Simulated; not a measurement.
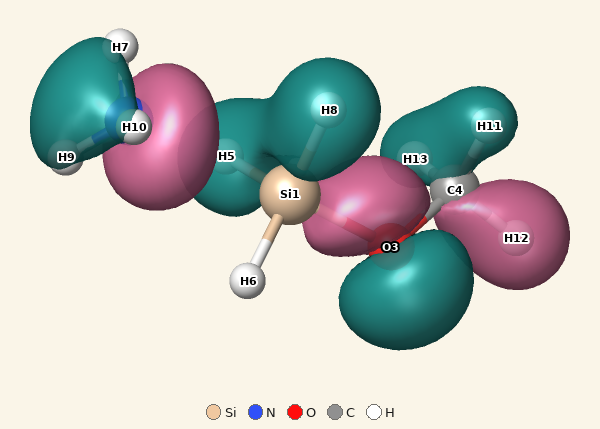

CH$_{6}$OSi···NH$_{3}$. The HOMO−1 at ±0.1 Å⁻³ᐟ² (teal and pink are the two phases), seen at an oblique angle.

The product side of a reaction path; geometry: PBE0-D4/def2-TZVP.

Method: RKS PBE0-D4/def2-TZVPP.

```csv
atom,x (Å),y (Å),z (Å)
Si,-0.1297,-0.3443,-0.1801
N,1.7454,-1.4528,1.2766
O,-1.3386,0.2865,-1.1354
C,-1.6186,1.6589,-1.1250
H,-0.4938,-0.0080,1.2243
H,-0.2022,-1.7815,-0.5178
H,2.2257,-0.7567,1.8336
H,1.1262,0.3387,-0.5974
H,1.3624,-2.1434,1.9108
H,2.4371,-1.9156,0.6994
H,-0.7519,2.2550,-1.4424
H,-2.4394,1.8571,-1.8186
H,-1.9228,2.0061,-0.1279
```

Question: Where does this orbital lie, and at what energy?

Answer: Its weight (Hirshfeld) is mainly on O3 (about 35 %), N2 (about 20 %), Si1 (about 10 %) and C4 (about 10 %). Its energy is −7.94 eV.

Timing: the PBE0-D4/def2-TZVPP run behind this (13 atoms in its input) took 2.5 s (wall time) on 4 threads of Arm Neoverse V1. The host was shared, and the program was a development build.
